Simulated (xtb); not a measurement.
# BPN2H8 (SMILES N[BH-]([NH3+])P): GFN2-xTB

What is the electronic atomisation energy of BPN2H8 at GFN2-xTB? 

The results are computed with xtb 6.7.1.

12 further runs of the same task are left out: 12 set aside as unsound or not needed.

## (1) Starting point

The species is BPN2H8 (12 atoms), meant as a singlet with charge 0. As SMILES, `N[BH-]([NH3+])P`. The shape is that of a GFN2-xTB optimisation. This is one conformer, not always the lowest.

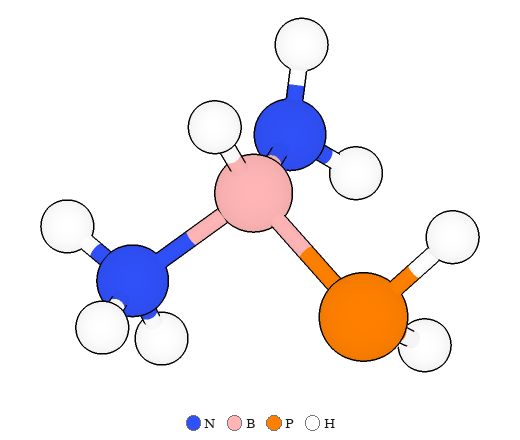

Viewed from a chosen angle; nitrogen blue, boron pink, phosphorus orange, hydrogen white.

## (2) Energy and forces at GFN2-xTB

xtb.inp reads:

```
$chrg 0
$spin 0
$end
```

struc.tmol reads:

```
$coord
     -1.075102986822      2.378806142940     -0.692206679450  n
      0.602539174837      0.170774549882     -0.762391107719  b
      1.828253333792      0.036811864908      2.235168060207  n
     -0.964308344135     -3.241617296922     -1.055317554297  p
     -2.923973232633      2.106061971373     -0.322765222086  h
     -0.894482963830      3.676178716541     -2.067870606394  h
      2.396909719214      0.376811389250     -2.092739402194  h
      2.986655448187     -1.483019268084      2.396607363034  h
      2.775025019490      1.666284907650      2.583123331535  h
      0.353548860656     -0.125893554423      3.449487170631  h
     -1.751095816123     -2.975657242142     -3.527665140406  h
     -3.333968212632     -2.585542180974     -0.143411315598  h
$end
```

Started as:

```console
xtb struc.tmol --grad --input xtb.inp | tee out.txt
```

What it wrote:

```text
* xtb version 6.7.1
[...]
          :  # basis functions                  30          :
[...]
          :  # electrons                        26          :
[...]
          :  Hamiltonian                  GFN2-xTB          :
[...]
          :  net charge                          0          :
          :  unpaired electrons                  0          :
[...]
   *** convergence criteria satisfied after 12 iterations ***
[...]
         ::                     SUMMARY                     ::
         :::::::::::::::::::::::::::::::::::::::::::::::::::::
         :: total energy             -13.661965483900 Eh    ::
         :: gradient norm              0.000602010004 Eh/a0 ::
         :: HOMO-LUMO gap              4.517651745145 eV    ::
         ::.................................................::
         :: SCC energy               -13.803824727939 Eh    ::
         :: -> isotropic ES            0.061423577925 Eh    ::
         :: -> anisotropic ES          0.003923497524 Eh    ::
         :: -> anisotropic XC          0.007727901834 Eh    ::
         :: -> dispersion             -0.006585696589 Eh    ::
         :: repulsion energy           0.141859244039 Eh    ::
         :: add. restraining           0.000000000000 Eh    ::
         :: total charge               0.000000000000 e     ::
         :::::::::::::::::::::::::::::::::::::::::::::::::::::
[...]
        13        2.0000           -0.3236769              -8.8077 (HOMO)
        14                         -0.1576563              -4.2900 (LUMO)
[...]
          | TOTAL ENERGY              -13.661965483900 Eh   |
          | GRADIENT NORM               0.000602010004 Eh/α |
          | HOMO-LUMO GAP               4.517651745145 eV   |
           -------------------------------------------------
[...]
```

Standard error:

```text
normal termination of xtb
```

Wall time 0.047 s (1 thread of AMD EPYC 7R13 (Zen 3), shared host).

## (3) The B atom: a single-point energy at GFN2-xTB

coord reads:

```
$coord angs
     0.0000000     0.0000000     0.0000000  B
$end
```

Run the same way, it converges to -0.95244 Eh (log not shown).

## (4) The H atom: a single-point energy at GFN2-xTB

input.inp reads:

```
$chrg 0
$spin 1
$end
```

struc.tmol reads:

```
$coord
      0.000000000000      0.000000000000      0.000000000000  h
$end
```

Run the same way, it converges to -0.39348 Eh (log not shown).

## (5) The N atom: the energy at GFN2-xTB

struc.tmol reads:

```
$coord
      0.000000000000      0.000000000000      0.000000000000  n
$end
```

Run the same way, it converges to -2.60582 Eh (log not shown).

## (6) The P atom: a single-point energy at GFN2-xTB

coord reads:

```
$coord angs
     0.0000000     0.0000000     0.0000000  P
$end
```

Started as:

```console
xtb --scc --gfn 2 --uhf 3 --json --parallel 1 -- coord > out.txt
```

What it wrote:

```text
* xtb version 6.7.1
[...]
          :  # basis functions                  10          :
[...]
          :  # electrons                         5          :
[...]
          :  Hamiltonian                  GFN2-xTB          :
[...]
          :  net charge                          0          :
          :  unpaired electrons                  3          :
[...]
   *** convergence criteria satisfied after 42 iterations ***
[...]
         ::                     SUMMARY                     ::
         :::::::::::::::::::::::::::::::::::::::::::::::::::::
         :: total energy              -2.374178794732 Eh    ::
         :: gradient norm              0.000000000000 Eh/a0 ::
         :: HOMO-LUMO gap              9.639283643159 eV    ::
         ::.................................................::
         :: SCC energy                -2.374178794732 Eh    ::
         :: -> isotropic ES           -0.001481856250 Eh    ::
         :: -> anisotropic ES          0.000000000000 Eh    ::
         :: -> anisotropic XC          0.000000000000 Eh    ::
         :: -> dispersion              0.000000000000 Eh    ::
         :: repulsion energy           0.000000000000 Eh    ::
         :: add. restraining           0.000000000000 Eh    ::
         :: total charge               0.000000000000 e     ::
         :::::::::::::::::::::::::::::::::::::::::::::::::::::
[...]
         4        1.0000           -0.3589905              -9.7686 (HOMO)
         5                         -0.0047533              -0.1293 (LUMO)
[...]
          | TOTAL ENERGY               -2.374178794732 Eh   |
          | GRADIENT NORM               0.000000000000 Eh/α |
          | HOMO-LUMO GAP               9.639283643159 eV   |
           -------------------------------------------------
[...]
```

Standard error:

```text
normal termination of xtb
```

Run time: 0.043 s. Hardware: 1 thread of AMD EPYC 7R13 (Zen 3), shared host.

## (7) Results

Level: GFN2-xTB.

| quantity | value |
| --- | --- |
| molecule: total energy | -13.66197 Eh |
| molecule: dipole moment | 5.14 D |
| molecule: HOMO energy | -8.81 eV |
| molecule: LUMO energy | -4.29 eV |
| molecule: HOMO–LUMO gap | 4.52 eV |
| molecule: dispersion energy | -17.29 kJ/mol |
| molecule: largest force on an atom | 0.015 eV/Å |
| molecule: mean polarisability (D4 model) | 65.0 bohr³ |
| B atom: total energy | -0.95244 Eh |
| B atom: dipole moment | 0.00 D |
| B atom: HOMO energy (partly filled) | -7.42 eV |
| B atom: LUMO energy | -7.42 eV |
| B atom: mean polarisability (D4 model) | 22.1 bohr³ |
| H atom: total energy | -0.39348 Eh |
| H atom: dipole moment | 0.00 D |
| H atom: HOMO energy (partly filled) | -10.71 eV |
| H atom: mean polarisability (D4 model) | 5.0 bohr³ |
| N atom: total energy | -2.60582 Eh |
| N atom: dipole moment | 0.00 D |
| N atom: HOMO energy (partly filled) | -12.67 eV |
| N atom: mean polarisability (D4 model) | 7.5 bohr³ |
| P atom: total energy | -2.37418 Eh |
| P atom: dipole moment | 0.00 D |
| P atom: HOMO energy (partly filled) | -9.77 eV |
| P atom: LUMO energy | -0.13 eV |
| P atom: mean polarisability (D4 model) | 25.9 bohr³ |
| electronic atomisation energy | 53.765 eV |

**Reading.** The method runs without spin polarisation, so open shells lack the exchange term that lowers high spin: such energies come out too high. Taking the molecule apart into free atoms costs 53.77 eV (5188 kJ/mol), before zero-point energy and without spin-orbit coupling. Tight-binding and semi-empirical models aren't fitted to free atoms, so this value can be far from the true one.
